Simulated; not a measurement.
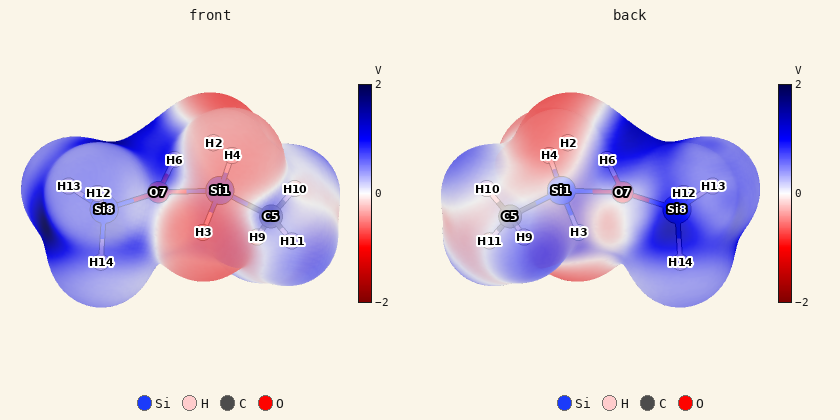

CH9OSi2···H. The electrostatic potential painted on the density surface at 0.002 e/bohr³, seen from the front and from behind; red is negative and blue positive.

A transition-state structure; geometry: PBE0-D4/def2-TZVP.

Method: RKS PBE0-D4/def2-TZVPP.

```yaml
atoms:
  - { symbol: Si, position_ang: [-0.5376, 0.0462, -0.7681] }
  - { symbol: H, position_ang: [-0.5563, 1.7134, -0.3370] }
  - { symbol: H, position_ang: [0.0309, -1.3581, -0.8294] }
  - { symbol: H, position_ang: [-0.3554, 0.4634, -2.1878] }
  - { symbol: C, position_ang: [-2.2921, -0.2322, -0.1877] }
  - { symbol: H, position_ang: [0.3570, 1.3663, 0.3553] }
  - { symbol: O, position_ang: [0.7773, 0.3823, 0.5464] }
  - { symbol: Si, position_ang: [2.3099, -0.2501, 0.8265] }
  - { symbol: H, position_ang: [-2.2956, -0.3858, 0.8953] }
  - { symbol: H, position_ang: [-2.9307, 0.6244, -0.4080] }
  - { symbol: H, position_ang: [-2.7085, -1.1300, -0.6509] }
  - { symbol: H, position_ang: [3.0157, -0.4387, -0.4617] }
  - { symbol: H, position_ang: [3.0216, 0.7381, 1.6695] }
  - { symbol: H, position_ang: [2.1635, -1.5392, 1.5376] }
```

**Which sites attract a positive test charge, and which a negative one?**

A positive charge is drawn to the negative regions and a negative charge to the positive ones. The most negative region (about −0.6 V) lies over H2 and H3, the most positive (about +1.8 V) over Si8.

Timing: the PBE0-D4/def2-TZVPP run behind this (14 atoms in its input) needed 2.2 s of wall time on 8 threads of Arm Neoverse V1. Launch command: `dft run in.yaml --threads 8 --pin off --events-out ev --progress --plain --max-ram 19148MiB`. The host was shared with other jobs. The program was a development build.
